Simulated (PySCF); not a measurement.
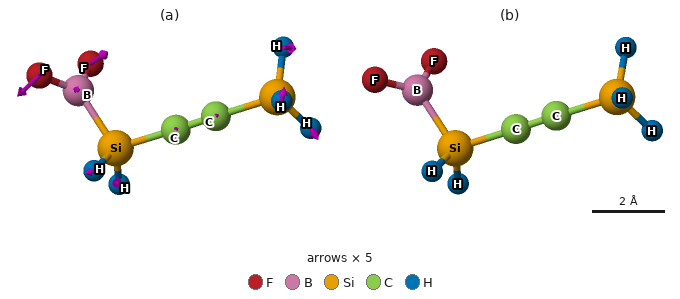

The structure of C₂H₅BF₂Si₂ before (left) and after (right) a relaxation, at one scale. The purple arrows give the displacements, 5 times their true length.

A ball-and-stick model, seen at a tilt.

The start comes from GFN2-xTB. Its atoms were then displaced at random by about 0.01 Å.

All numbers below come from PBE0-D3(BJ)/def2-SVP geometry optimisation, gas phase in PySCF 2.14.0, density-fitted response routines. 

### What changed between the two?

After 13 geometry steps the energy has fallen by 0.111 eV. The largest move after the best rigid fit is that of an F atom, 0.19 Å. Largest moves by element: F 0.19 Å, H 0.11 Å, B 0.04 Å, C 0.02 Å, Si 0.02 Å. Some distances before and after: H–Si 1.448 → 1.495 Å, C–Si 1.859 → 1.836 Å, H–Si 1.469 → 1.491 Å, B–Si 2.013 → 2.034 Å. Among the angles between lasting bonds that change: F–B–F 112.6° → 116.7°, F–B–Si 124.1° → 121.1°, B–Si–H 111.9° → 109.5°.

Time and hardware: the PBE0-D3(BJ)/def2-SVP geometry optimisation behind this (12 atoms in its input) took 1.7 min on one thread of Arm Neoverse V1, with a peak memory of 0.53 GiB. The host was shared with other jobs.
